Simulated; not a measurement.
## Geometry relaxation of AlNH4Cl2

- system: AlNH4Cl2
- method: RKS PBE0/def2-SVP

The input holds or restrains some coordinates. It belongs to a series of runs on one base structure; here: pulled along the bonds that form and break, towards end A. Figures and captions count atoms from 1; the log counts them from 0 in places.

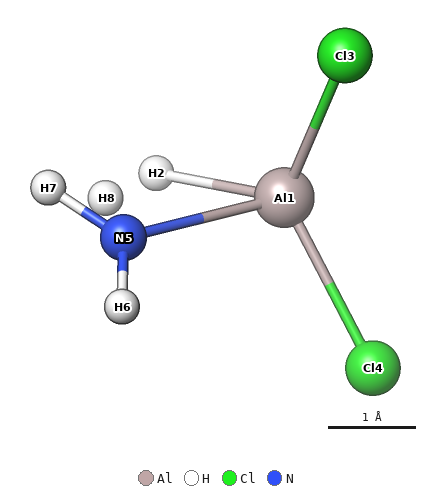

**Figure 1.** The starting structure (ball-and-stick view, seen at a tilt; atoms are numbered from 1 in the order of the input). Sticks mark near contacts. Bond lengths as drawn: Al–Cl 2.23 Å, Al–H 1.91 Å, Al–N 2.22 Å and H–N 1.06 Å.

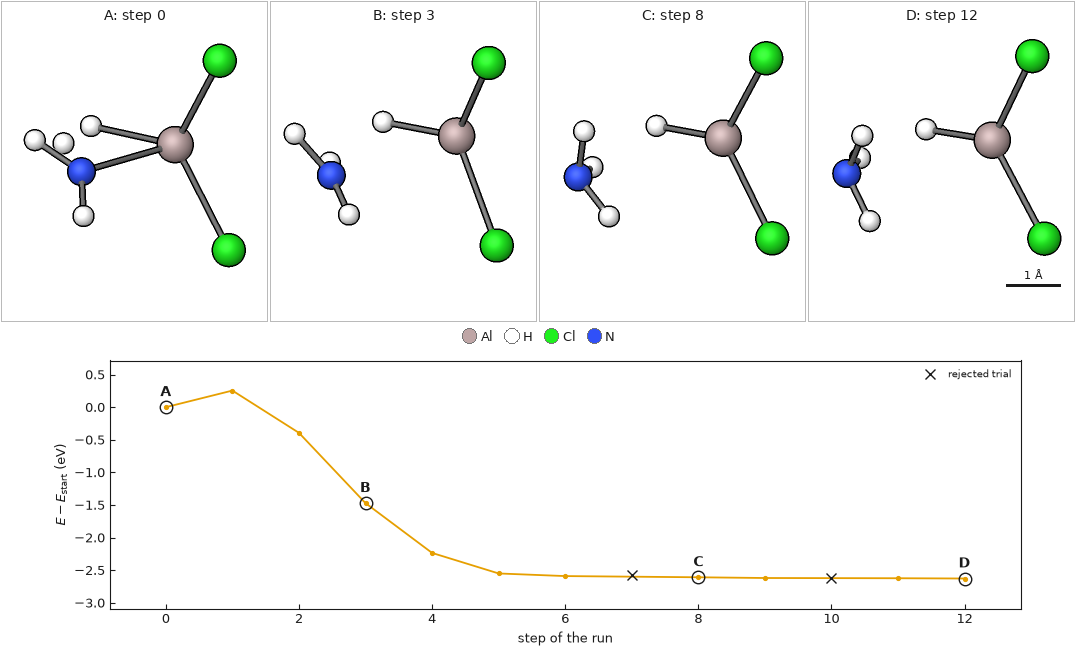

**Figure 2.** Frames of the restrained relaxation (ball-and-stick view, seen at a tilt) above the curves, on which the letters mark them (the first geometry is step 0 here and step 1 in the log).

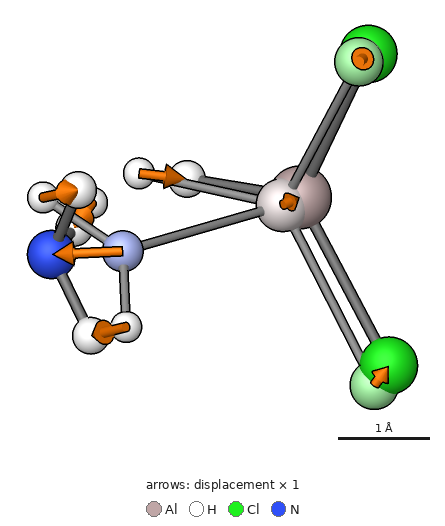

**Figure 3.** Start (faint) and end (solid) with the displacements as orange arrows, at true length (ball-and-stick view, seen at a tilt). The two geometries are laid on each other by the best rigid fit. N5 moves most after the best rigid fit: 0.79 Å. Largest moves by element: N 0.79 Å, H 0.76 Å, Cl 0.36 Å, Al 0.26 Å. Among the contacts that change: Al1–N5 2.220 → 3.107 Å, N5–H8 1.568 → 1.039 Å, Al1–H2 1.910 → 1.564 Å, Al1–Cl3 2.230 → 2.094 Å. New bonds form: N5–H8 (1.57 → 1.04 Å). Bonds break: Al1–N5 (2.22 → 3.11 Å). Among the angles that change: H6–N5–H7 120.0° → 110.4°. After 12 geometry steps the energy has fallen by 2.627 eV. The largest force component goes from 4.1 to 1 eV/Å. The line search rejected the trial steps at points 7, 10 (counted from 0) and went back. (Atoms are counted from 1 in the order of the input.)

The input and output of the run follow.

Input:
```yaml
crystal:
  periodic: [false, false, false]
  atoms:
    - { symbol: Al, position_ang: [0.0, 0.0, 0.0] }
    - { symbol: H, position_ang: [0.0, 0.0, 1.91] }
    - { symbol: Cl, position_ang: [1.9312, 0.0, -1.115] }
    - { symbol: Cl, position_ang: [-1.9312, 0.0, -1.115] }
    - { symbol: "N", position_ang: [0.0928, -2.1047, 0.7] }
    - { symbol: H, position_ang: [-0.4256, -2.8627, 0.1705] }
    - { symbol: H, position_ang: [0.6555, -2.3517, 1.5637] }
    - { symbol: H, position_ang: [0.0453, -1.027, 1.8385] }
basis:
  gaussian: { orbitals: def2-SVP }
hamiltonian:
  xc: pbe0
relax:
  f_tol: 0.15
  max_steps: 25
  restrain:
    - { distance: [0, 4], at: 3.12, k: 30.0 }
    - { distance: [7, 1], at: 1.86, k: 30.0 }
    - { distance: [0, 1], at: 1.56, k: 30.0 }
    - { distance: [7, 4], at: 1.06, k: 30.0 }
```

Command:
```bash
dft run input.yaml --threads 2 --pin off --max-ram 3072MiB --backend cpu --events-out ev --progress --plain --runs-dir out
```

Output:
```
The last accepted step is kept in [file] (removed where the run ends without a failure and the disk answers)
Engine: dft, aarch64-unknown-linux-gnu
Functional definition: PBE0
  parameter a = 0.25
  parameter kappa = 0.804
  parameter beta = 0.06672455060314922
  exchange = (1 - a)*pbe_x(kappa = kappa, mu = beta*pi^2/3) + a*exact_x
  correlation = pbe_c(beta = beta)
902 factors; integrals over basis functions are off by at most 3.5e-4 eV
mean field evaluation 1: about -33167.6877 eV, gradient 5.3e1 eV
mean field evaluation 2: about -33124.3351 eV, gradient 1.1e2 eV
mean field evaluation 4: about -33174.0784 eV, gradient 6.8e0 eV
mean field evaluation 8: about -33174.2276 eV, gradient 7.6e-1 eV
mean field evaluation 16: about -33174.2292 eV, gradient 2.9e-5 eV
mean field -33174.22918455 eV, -1219.1304362321 hartree, gradient 2.9e-5 eV, S^2 0.000000; 0 other end points of the search recorded, 0 dependent functions left out
the calculation of the forces begins
reference -33174.22921220 eV, -1219.1304372480 hartree; 29, 29 occupied and 59, 59 virtual orbitals, 902 factors
relax step   1: F+E_penalty+E_count = -33174.22918455 eV  Δ(F+E_penalty+E_count) = +0.000e0 eV  max|allowed force component| = 4.097e0 eV/Å  E_restraint = 28.18620288 eV  max|allowed force component, restraints' pulls added| = 3.444e1 eV/Å  Δτ_max = 0.0000 Å  (28 SCF iters, accepted)
  distance Al 0 - N 4 = 2.2200 Å
  distance H 7 - H 1 = 1.0305 Å
  distance Al 0 - H 1 = 1.9100 Å
  distance H 7 - N 4 = 1.5684 Å
these checks for a lower state are left out or cut short: starts, cluster_reference, orbital_swaps, neighbouring_geometries, increment
902 factors; integrals over basis functions are off by at most 4.9e-4 eV
mean field -33173.97452582 eV, -1219.1210776963 hartree, gradient 9.6e-6 eV, S^2 0.000000; 0 other end points of the search recorded, 0 dependent functions left out
[... from here on the field's lines of each further geometry are left out, up to the last ...]
relax step   2: F+E_penalty+E_count = -33173.97452582 eV  Δ(F+E_penalty+E_count) = +2.547e-1 eV  max|allowed force component| = 4.665e0 eV/Å  E_restraint = 13.45874556 eV  max|allowed force component, restraints' pulls added| = 2.316e1 eV/Å  Δτ_max = 0.1973 Å  (34 SCF iters, accepted)
relax step   3: F+E_penalty+E_count = -33174.62273467 eV  Δ(F+E_penalty+E_count) = -6.482e-1 eV  max|allowed force component| = 4.874e0 eV/Å  E_restraint = 4.52539841 eV  max|allowed force component, restraints' pulls added| = 1.111e1 eV/Å  Δτ_max = 0.1948 Å  (28 SCF iters, accepted)
relax step   4: F+E_penalty+E_count = -33175.70072884 eV  Δ(F+E_penalty+E_count) = -1.078e0 eV  max|allowed force component| = 3.567e0 eV/Å  E_restraint = 0.54336191 eV  max|allowed force component, restraints' pulls added| = 4.783e0 eV/Å  Δτ_max = 0.1967 Å  (28 SCF iters, accepted)
relax step   5: F+E_penalty+E_count = -33176.46410679 eV  Δ(F+E_penalty+E_count) = -7.634e-1 eV  max|allowed force component| = 1.767e0 eV/Å  E_restraint = 0.04705869 eV  max|allowed force component, restraints' pulls added| = 1.045e0 eV/Å  Δτ_max = 0.1946 Å  (27 SCF iters, accepted)
relax step   6: F+E_penalty+E_count = -33176.77895925 eV  Δ(F+E_penalty+E_count) = -3.149e-1 eV  max|allowed force component| = 1.297e0 eV/Å  E_restraint = 0.01910479 eV  max|allowed force component, restraints' pulls added| = 5.144e-1 eV/Å  Δτ_max = 0.2000 Å  (27 SCF iters, accepted)
relax step   7: F+E_penalty+E_count = -33176.81911145 eV  Δ(F+E_penalty+E_count) = -4.015e-2 eV  max|allowed force component| = 1.051e0 eV/Å  E_restraint = 0.01875100 eV  max|allowed force component, restraints' pulls added| = 3.871e-1 eV/Å  Δτ_max = 0.2000 Å  (27 SCF iters, accepted)
relax step   8: F+E_penalty+E_count = -33176.79730602 eV  Δ(F+E_penalty+E_count) = +2.181e-2 eV  max|allowed force component| = 1.398e0 eV/Å  E_restraint = 0.00428861 eV  max|allowed force component, restraints' pulls added| = 1.027e0 eV/Å  Δτ_max = 0.1939 Å  (26 SCF iters, rejected (line search))
relax step   9: F+E_penalty+E_count = -33176.83756938 eV  Δ(F+E_penalty+E_count) = -1.846e-2 eV  max|allowed force component| = 1.029e0 eV/Å  E_restraint = 0.01404226 eV  max|allowed force component, restraints' pulls added| = 2.004e-1 eV/Å  Δτ_max = 0.0970 Å  (27 SCF iters, accepted)
relax step  10: F+E_penalty+E_count = -33176.84869197 eV  Δ(F+E_penalty+E_count) = -1.112e-2 eV  max|allowed force component| = 1.010e0 eV/Å  E_restraint = 0.01284352 eV  max|allowed force component, restraints' pulls added| = 1.051e-1 eV/Å  Δτ_max = 0.1000 Å  (27 SCF iters, accepted)
relax step  11: F+E_penalty+E_count = -33176.84741549 eV  Δ(F+E_penalty+E_count) = +1.276e-3 eV  max|allowed force component| = 1.087e0 eV/Å  E_restraint = 0.01396343 eV  max|allowed force component, restraints' pulls added| = 5.546e-1 eV/Å  Δτ_max = 0.1474 Å  (26 SCF iters, rejected (line search))
relax step  12: F+E_penalty+E_count = -33176.85231738 eV  Δ(F+E_penalty+E_count) = -3.625e-3 eV  max|allowed force component| = 1.005e0 eV/Å  E_restraint = 0.01164666 eV  max|allowed force component, restraints' pulls added| = 1.879e-1 eV/Å  Δτ_max = 0.0719 Å  (27 SCF iters, accepted)
the calculation of the forces begins
reference -33176.85643461 eV, -1219.2269858911 hartree; 29, 29 occupied and 59, 59 virtual orbitals, 902 factors
relax step  13: F+E_penalty+E_count = -33176.85640675 eV  Δ(F+E_penalty+E_count) = -4.089e-3 eV  max|allowed force component| = 1.003e0 eV/Å  E_restraint = 0.01235343 eV  max|allowed force component, restraints' pulls added| = 1.987e-2 eV/Å  Δτ_max = 0.0693 Å  (27 SCF iters, accepted)
  distance Al 0 - N 4 = 3.1068 Å
  distance H 7 - H 1 = 1.8733 Å
  distance Al 0 - H 1 = 1.5636 Å
  distance H 7 - N 4 = 1.0386 Å
902 factors; integrals over basis functions are off by at most 7.5e-4 eV
mean field -33176.85640675 eV, -1219.2269848670 hartree, gradient 8.9e-6 eV, S^2 0.000000; 1 other end points of the search recorded, 0 dependent functions left out
the calculation of the forces begins
reference -33176.85643461 eV, -1219.2269858911 hartree; 29, 29 occupied and 59, 59 virtual orbitals, 902 factors
Total energy: -33176.85643461 eV, -1219.2269858911 hartree
Atom 0 at     0.020743     0.250551    -0.060530 Å, force    -0.002755    -0.363877     0.095810 eV/Å
Atom 1 at    -0.127985     0.321857     1.494372 Å, force    -0.024455     0.399976     0.052124 eV/Å
Atom 2 at     1.907101     0.347011    -0.965156 Å, force     0.015692     0.002570    -0.007719 eV/Å
Atom 3 at    -1.671113     0.102808    -1.287526 Å, force    -0.002931     0.003286    -0.009294 eV/Å
Atom 4 at     0.048875    -2.502478     1.378905 Å, force    -0.076792     0.967761     0.053153 eV/Å
Atom 5 at    -0.694358    -2.733419     0.724314 Å, force    -0.004035     0.003567    -0.002823 eV/Å
Atom 6 at     0.957485    -2.597518     0.932119 Å, force     0.004473    -0.010116    -0.008355 eV/Å
Atom 7 at    -0.072748    -1.534912     1.736201 Å, force     0.090804    -1.003167    -0.172896 eV/Å
Dipole moment:    -0.002647     0.042610     0.073247 e Å
```

Trajectory as extended XYZ (Å, eV, eV/Å), 13 frames, from step=1 to step=13:
```
8
Properties=species:S:1:pos:R:3:forces:R:3 step=1 energy=-33174.22918
Al    0.0000    0.0000    0.0000    0.6384  -4.0974  -0.2606
H     0.0000    0.0000    1.9100    0.3159  -0.2685  -0.4370
Cl    1.9312    0.0000   -1.1150   -1.3876   0.7494   0.8202
Cl   -1.9312    0.0000   -1.1150    1.4787   0.4349   1.0896
N     0.0928   -2.1047    0.7000    0.1626   2.3627   0.6359
H    -0.4256   -2.8627    0.1705    0.6043   0.8657   1.7031
H     0.6555   -2.3517    1.5637   -0.0957  -0.8852  -2.0325
H     0.0453   -1.0270    1.8385   -1.7167   0.8385  -1.5186
8
Properties=species:S:1:pos:R:3:forces:R:3 step=2 energy=-33173.97453
Al   -0.0010    0.1320    0.0161    0.5840  -3.0334   0.2931
H    -0.0029    0.1329    1.8390    0.1349   0.3901  -1.2553
Cl    1.9183    0.0090   -1.1072   -1.3897   0.6723   0.7792
Cl   -1.9178    0.0060   -1.1048    1.4200   0.3940   0.9540
N     0.0856   -2.1780    0.7925    0.0642   4.6654   0.6280
H    -0.4219   -2.8658    0.1881   -0.0469   0.6005   1.9596
H     0.6712   -2.3755    1.5713    1.8124  -2.6075  -0.2974
H     0.0364   -1.2068    1.7577   -2.5789  -1.0814  -3.0612
8
Properties=species:S:1:pos:R:3:forces:R:3 step=3 energy=-33174.62273
Al    0.0002    0.2798    0.0299    0.4309  -2.4455   0.0397
H    -0.0020    0.2487    1.7536    0.0041   0.8518  -1.3554
Cl    1.9008    0.0173   -1.0980   -1.3670   0.7026   0.7465
Cl   -1.9002    0.0106   -1.0941    1.3767   0.4702   0.8533
N     0.0864   -2.2401    0.8865   -1.0416   4.8740   0.2065
H    -0.4284   -2.8588    0.2161    0.1530   0.8907   2.0257
H     0.7152   -2.4256    1.5844    3.3398  -3.6189   0.8438
H    -0.0041   -1.3781    1.6743   -2.8958  -1.7249  -3.3601
8
Properties=species:S:1:pos:R:3:forces:R:3 step=4 energy=-33175.70073
Al    0.0035    0.4462    0.0188    0.2578  -2.3176  -0.7534
H     0.0094    0.3477    1.6223   -0.0428   0.8289  -0.4042
Cl    1.8613    0.0509   -1.0781   -1.0718   0.7467   0.5580
Cl   -1.8589    0.0320   -1.0730    1.1047   0.5973   0.6487
N     0.0457   -2.3282    0.9860    3.3066   2.4428   3.5667
H    -0.4275   -2.8263    0.2745   -0.6082  -0.4780  -0.1155
H     0.8536   -2.5598    1.6200   -0.6951  -1.5786  -2.2050
H    -0.1190   -1.5085    1.5822   -2.2512  -0.2415  -1.2953
8
Properties=species:S:1:pos:R:3:forces:R:3 step=5 energy=-33176.46411
Al    0.0312    0.4515   -0.0264    0.0171  -1.5332  -0.4400
H     0.0085    0.3888    1.5277    0.0034   0.6741   0.2528
Cl    1.8379    0.1512   -1.0888   -0.2724   0.4202   0.0974
Cl   -1.7987    0.0995   -1.0559    0.3966   0.3564   0.1560
N     0.0201   -2.4163    1.1577   -0.2392   1.6403   0.7996
H    -0.3965   -2.8653    0.3336    0.3581   0.6207   0.7973
H     0.9363   -2.6533    1.5141   -0.0129  -0.4109  -0.6052
H    -0.2708   -1.5022    1.5908   -0.2508  -1.7675  -1.0580
8
Properties=species:S:1:pos:R:3:forces:R:3 step=6 energy=-33176.77896
Al    0.0694    0.2837   -0.0355   -0.1905  -0.4212  -0.2341
H    -0.0433    0.3725    1.5171    0.1694   0.3708   0.1397
Cl    1.8612    0.2783   -1.1355   -0.1272   0.0529   0.1451
Cl   -1.7603    0.1342   -1.0753    0.2217   0.0381   0.0090
N    -0.0509   -2.4996    1.3250   -0.1289   1.1883   0.1675
H    -0.4060   -2.7679    0.4093    0.0016   0.1000   0.0852
H     0.9523   -2.6460    1.3877    0.0481  -0.0315  -0.1597
H    -0.2545   -1.5013    1.5599    0.0058  -1.2974  -0.1527
8
Properties=species:S:1:pos:R:3:forces:R:3 step=7 energy=-33176.81911
Al    0.0707    0.2636   -0.0543   -0.1023  -0.4602   0.0301
H    -0.0329    0.2976    1.5022    0.1178   0.4778   0.1078
Cl    1.8835    0.2822   -1.1080   -0.0461   0.0449   0.0610
Cl   -1.7295    0.1158   -1.1238    0.0638   0.0370  -0.0626
N    -0.0265   -2.5034    1.3519    0.1436   0.9196  -0.0801
H    -0.4862   -2.7144    0.4649    0.0166   0.0162   0.1637
H     0.9923   -2.5286    1.2308   -0.3871   0.0159   0.0027
H    -0.3033   -1.5589    1.6890    0.1936  -1.0511  -0.2227
8
Properties=species:S:1:pos:R:3:forces:R:3 step=8 energy=-33176.79731 accepted=F
Al    0.0627    0.2575   -0.0446   -0.1151  -0.3667   0.1529
H    -0.0378    0.3199    1.5171    0.0514   0.4030   0.0247
Cl    1.8884    0.3149   -1.0565    0.1104   0.0161  -0.0208
Cl   -1.6945    0.1232   -1.1734   -0.0440   0.0161  -0.0602
N    -0.0001   -2.5041    1.3794    0.1947   1.0199  -0.8093
H    -0.5851   -2.8308    0.5844    0.5118   0.3486   0.6906
H     1.0025   -2.5016    1.0953   -0.9579  -0.0389   0.2248
H    -0.2681   -1.5249    1.6511    0.2486  -1.3979  -0.2027
8
Properties=species:S:1:pos:R:3:forces:R:3 step=9 energy=-33176.83757
Al    0.0519    0.2527   -0.0573   -0.0363  -0.3725   0.0500
H    -0.0519    0.3073    1.5005    0.0548   0.4276   0.0746
Cl    1.8849    0.3112   -1.0724   -0.0221   0.0143   0.0417
Cl   -1.7141    0.1293   -1.1812    0.0271   0.0072  -0.0325
N    -0.0066   -2.5075    1.3678    0.0113   0.9496  -0.0612
H    -0.5500   -2.7340    0.5353    0.0200   0.0049   0.1045
H     0.9924   -2.5541    1.1577   -0.2004  -0.0025   0.0000
H    -0.2387   -1.5510    1.7023    0.1456  -1.0286  -0.1772
8
Properties=species:S:1:pos:R:3:forces:R:3 step=10 energy=-33176.84869
Al    0.0414    0.2498   -0.0584   -0.0169  -0.3541   0.0640
H    -0.0747    0.3150    1.4988    0.0166   0.4084   0.0640
Cl    1.8945    0.3345   -1.0328   -0.0052   0.0028   0.0221
Cl   -1.6953    0.1171   -1.2247    0.0118   0.0012  -0.0175
N     0.0135   -2.5066    1.3757   -0.0503   0.9477  -0.0489
H    -0.6159   -2.7434    0.6099    0.0302   0.0157   0.0772
H     0.9831   -2.5678    1.0659   -0.1051  -0.0117   0.0071
H    -0.1787   -1.5448    1.7184    0.1189  -1.0100  -0.1681
8
Properties=species:S:1:pos:R:3:forces:R:3 step=11 energy=-33176.84741 accepted=F
Al    0.0192    0.2485   -0.0605    0.0265  -0.3602   0.0479
H    -0.1182    0.3261    1.4949   -0.0476   0.3931   0.0512
Cl    1.9076    0.3626   -0.9656   -0.0251  -0.0064   0.0077
Cl   -1.6691    0.0936   -1.2965    0.0313   0.0035   0.0333
N     0.0457   -2.5040    1.3827   -0.0483   0.8143  -0.5238
H    -0.7128   -2.7320    0.7204    0.4970   0.1779   0.4097
H     0.9642   -2.6044    0.9268   -0.5254   0.0644   0.2285
H    -0.0686   -1.5365    1.7505    0.0916  -1.0866  -0.2546
8
Properties=species:S:1:pos:R:3:forces:R:3 step=12 energy=-33176.85232
Al    0.0301    0.2496   -0.0583    0.0047  -0.3534   0.0609
H    -0.0963    0.3207    1.4982   -0.0148   0.3997   0.0565
Cl    1.9006    0.3458   -0.9986   -0.0067  -0.0004   0.0114
Cl   -1.6830    0.1071   -1.2582    0.0130   0.0019   0.0012
N     0.0297   -2.5041    1.3798   -0.0511   0.8986  -0.1620
H    -0.6612   -2.7419    0.6657    0.1252   0.0522   0.1456
H     0.9738   -2.5862    0.9985   -0.1751   0.0067   0.0520
H    -0.1258   -1.5370    1.7257    0.1046  -1.0053  -0.1656
8
Properties=species:S:1:pos:R:3:forces:R:3 step=13 energy=-33176.85641
Al    0.0207    0.2506   -0.0605   -0.0028  -0.3639   0.0958
H    -0.1280    0.3219    1.4944   -0.0245   0.4000   0.0521
Cl    1.9071    0.3470   -0.9652    0.0157   0.0026  -0.0077
Cl   -1.6711    0.1028   -1.2875   -0.0029   0.0033  -0.0093
N     0.0489   -2.5025    1.3789   -0.0768   0.9678   0.0532
H    -0.6944   -2.7334    0.7243   -0.0040   0.0036  -0.0028
H     0.9575   -2.5975    0.9321    0.0045  -0.0101  -0.0084
H    -0.0727   -1.5349    1.7362    0.0908  -1.0032  -0.1729
```

Key numbers:

| quantity | value |
| --- | --- |
| outcome | converged under the restraints of the input |
| total energy | −33176.8564 eV |
| mean-field energy | −33176.8564 eV |
| largest force (length of the vector) at the end, held atoms and coordinates included | 1.022 eV/Å |
| hardware | 2 threads of Arm Neoverse V1, 24 GiB of memory available, shared host |
| wall time | 27 s (CPU time 51 s) |
| peak memory | 0.18 GiB |
